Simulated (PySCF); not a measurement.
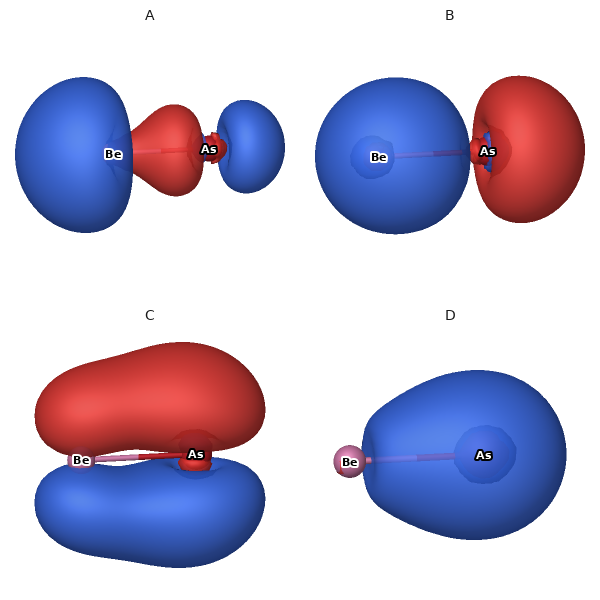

The picture shows: BeAs (charge +1, triplet). Four frontier β-spin orbitals, each drawn at the value that holds 80 % of its norm (blue and red are the two phases), in no order; of a degenerate pair one member is drawn.

These are results of PBE0/pcseg-2, non-relativistic, at a bond length of 2.127 Å in PySCF 2.14.0, not measurements.

Label each orbital by symmetry, say whether it is occupied, and order them by energy.

Orbital D: σ, occupied in this spin, −20.93 eV; mainly on As (90 %).
Orbital B: σ, occupied in this spin, −13.90 eV; shared between the atoms (Be 40 %, As 60 %).
Orbital A: σ, empty in this spin, −9.55 eV; mainly on Be (80 %).
Orbital C: π, empty in this spin, −9.36 eV; mainly on As (70 %).
